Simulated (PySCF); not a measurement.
## Electronic structure of CH₈B₅N (nido-B5H9 (CN for H, site a on B)) in real space

```xyz
15

B    -1.3991    0.1455    0.6301
B     0.0863    1.1062    0.6289
B    -0.4225   -0.6927   -0.2137
B    -0.7229   -0.8598   -1.7814
B     1.2727   -0.4963   -0.5584
H    -2.4071    0.3140    1.1750
C     0.4777    1.1345    2.1148
N     0.7584    1.1607    3.2290
H    -0.6547   -1.3273    0.8090
H    -1.0167   -1.9290   -2.1658
H     1.9546   -1.1986    0.0988
H    -0.0991    2.1636    0.1322
H     1.1764    0.6811    0.0682
H     1.7335   -0.2130   -1.6057
H    -0.7376    0.0112   -2.5609
```

Geometry: GFN2-xTB.

The calculation used PBE0/pcSseg-1, SCF density, gas phase, non-relativistic (PySCF 2.14.0).

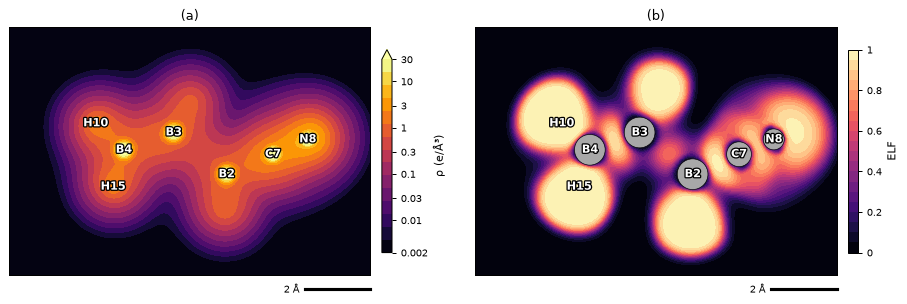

Figure 1. (a) electron density; (b) ELF on the plane of atoms H10, B4 and H15. Grey discs cover the atomic cores in the ELF map.

**Describe what can be read from this map.**

The plane passes through B, C, N and H nuclei. C–N (1.15 Å): the density is about 3.6 e/Å³ at the midpoint; the ELF peaks at about 0.90 between the atoms; a short, multiple covalent bond. C–B (1.54 Å): ρ at the midpoint is about 1.4 e/Å³; the ELF peaks at about 0.95 between the atoms, as expected for a shared electron pair. B–H (1.17 Å): the density is about 1.3 e/Å³ at the midpoint; the ELF climbs to about 1 towards the hydrogen, as it does in any bond to H (an ordinary covalent bond to hydrogen). B–B (1.60 Å): the density is about 1 e/Å³ at the midpoint; the ELF peaks at about 0.95 between the atoms: localised, covalent bonding. The ELF also peaks beside N8, away from the bonds: lone-pair regions.

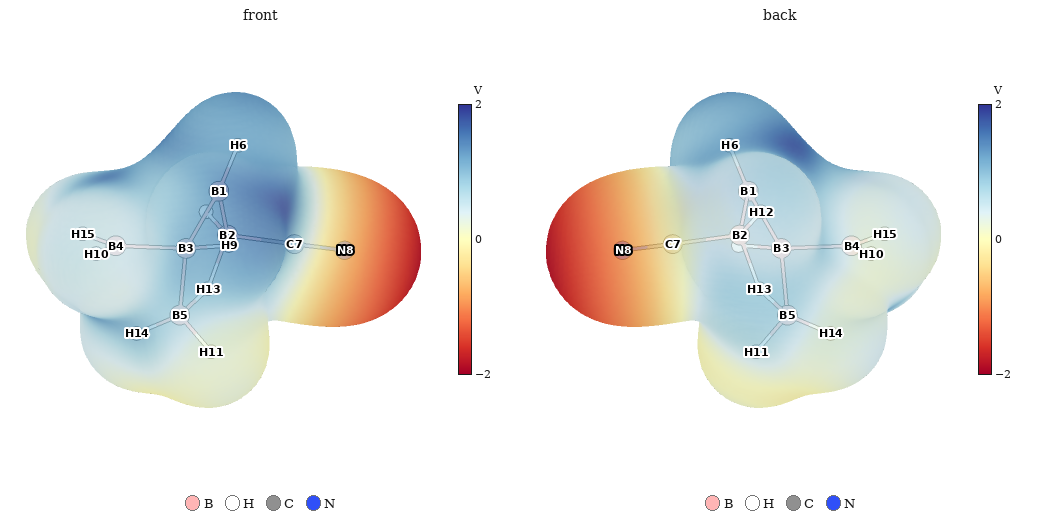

Figure 2. The electrostatic potential painted on the density surface at 0.002 e/bohr³, seen from the front and from behind; the colour scale runs from red (negative) to blue (positive).

**Describe the electrostatic potential map.**

The most negative region (about −1.8 V, or −42 kcal/mol for a unit charge) lies over N8, the most positive (about +1.8 V, or +42 kcal/mol for a unit charge) over B1. N8 is a likely acceptor of a hydrogen bond.

**What dipole moment does the calculation give?**

Its dipole moment is 3.85 D.

The PBE0/pcSseg-1 NMR shielding run behind this (15 atoms in its input) needed 24 s on one thread of Arm Neoverse V1, with a peak memory of 0.74 GiB. The host was shared, so the time is rough.
